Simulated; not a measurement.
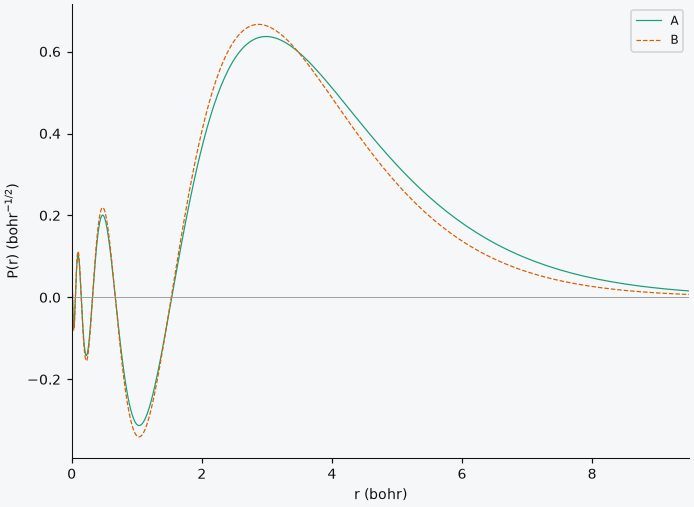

Two charge states of californium were computed: Cf²⁺ in [Rn] 5f9 7s1 (open shells shared over both j by 2j + 1); Cf⁺ in [Rn] 5f9 7s2 (open shells shared over both j by 2j + 1). The calculation used the in-house radial solver at this level: Dirac Kohn-Sham, PBE, spin-unpolarised, spherical densities, finite nucleus.

The plot shows P(r) = r R(r) of the 7s orbital in both runs (large components where relativistic).

Question: Assign A and B.

Answer: A is Cf⁺ in [Rn] 5f9 7s2 (open shells shared over both j by 2j + 1) (⟨r⟩ = 3.39 bohr, eigenvalue −10.8 eV); B is Cf²⁺ in [Rn] 5f9 7s1 (open shells shared over both j by 2j + 1) (⟨r⟩ = 3.19 bohr, eigenvalue −17.1 eV). Fewer electrons screen less, so the orbital shrinks.

Of two timed runs behind this, the shorter needed 0.16 s of wall time and the longer 0.17 s, on one thread (processor not recorded).
